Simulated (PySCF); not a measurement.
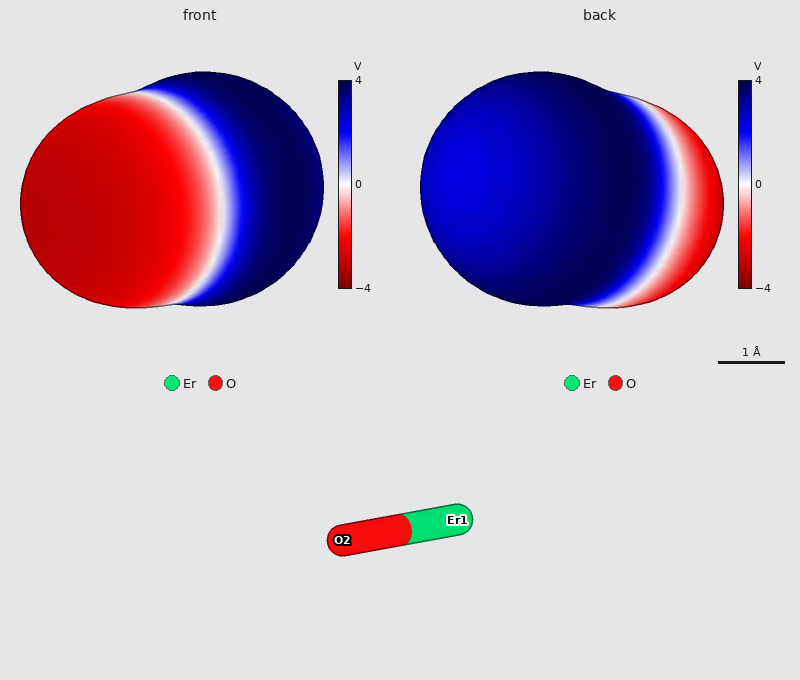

Figure 1: ErO (quintet). The electrostatic potential painted on the density surface at 0.004 e/bohr³, seen from the front and from behind; the colour scale runs from red (negative) to blue (positive). The bare structure is drawn below in the same view.

Method: PBE0/x2c-SVPall, spin-free X2C-1e, Gaussian nucleus, at a bond length of 1.787 Å in PySCF.

```csv
atom,x (Å),y (Å),z (Å)
Er,0.0000,0.0000,-0.1571
O,0.0000,0.0000,1.6299
```

Describe the electrostatic potential map.

The most negative region (about −3.1 V, or −71 kcal/mol for a unit charge) lies over O2, the most positive (about +3.9 V, or +90 kcal/mol for a unit charge) over Er1. O2 is a likely acceptor of a hydrogen bond.
